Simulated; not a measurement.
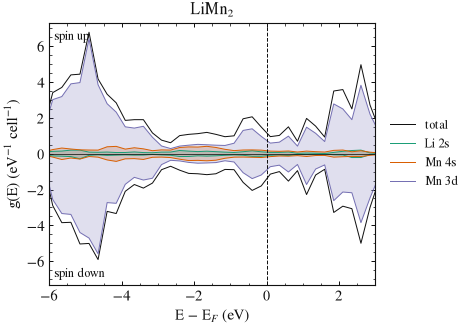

Density of states. Energies are counted from the Fermi level. The partial curves are projected on Löwdin-orthogonalised atomic shells. Spin-down states are drawn negative.

The input:

```
crystal:
  lattice:
    - [0.0, 3.36454259, 3.36454259]
    - [3.36454259, 0.0, 3.36454259]
    - [3.36454259, 3.36454259, 0.0]
  atoms:
    - { symbol: Li, position: [0.0, 0.0, 0.0] }
    - { symbol: Li, position: [0.25, 0.25, 0.25] }
    - { symbol: Mn, position: [0.625, 0.625, 0.625], spin: 3.48 }
    - { symbol: Mn, position: [0.125, 0.625, 0.625], spin: -3.41 }
    - { symbol: Mn, position: [0.625, 0.625, 0.125], spin: 3.48 }
    - { symbol: Mn, position: [0.625, 0.125, 0.625], spin: -3.41 }
kpoints:
  mp_grid: { grid: [5, 5, 5], shift: [0, 0, 0] }
magnetization:
  spin_polarized: true
scf:
  occupations: { method: gaussian, width: 0.0247 }
hamiltonian:
  pseudopotentials: { kind: paw }
  xc: hse06
basis:
  ecutwfc: 420
  fft_grid_basis: typed
output:
  forces: true
  stress: true
  eigenvalues: true
  bader: true
  populations: true
  elf: true
  write_potential: true
  volumetric_format: npy
  dos:
    e_range: [-12, 8]
    de: 0.05
    projected: { site_lists: { Li: [Li], Mn: [Mn] } }
```

Q: What is the density of states at the Fermi level?

A: It is a metal. The density of states at the Fermi level is about 2.7 per eV and cell (mean within 0.25 eV), or 0.45 per atom.

Q: What do the unequal spin channels mean for the moment?

A: The two spin channels differ: the cell has a net moment of 0.2 μB, with spin up in the majority. Local moments are larger (15.1 μB in all) and partly cancel.

Q: How spin-polarised are the states at the Fermi level?

A: At the Fermi level spin up gives about 1.2 and spin down about 1.5 states per eV, a polarisation (up − down)/(up + down) of about −0.1.

Q: What carries the states at the Fermi level?

A: By projected weight, the states within 0.3 eV of the Fermi level are Mn 3d (75 %) and Mn 4s (15 %).

The structure was built from a prototype or by substitution, so it need not be a known phase. The cell is at 30 GPa in this functional.

Time and hardware: the run behind this (6 atoms in its input) took 6.9 min (wall time) on 4 threads (processor not recorded). The program was a development build.
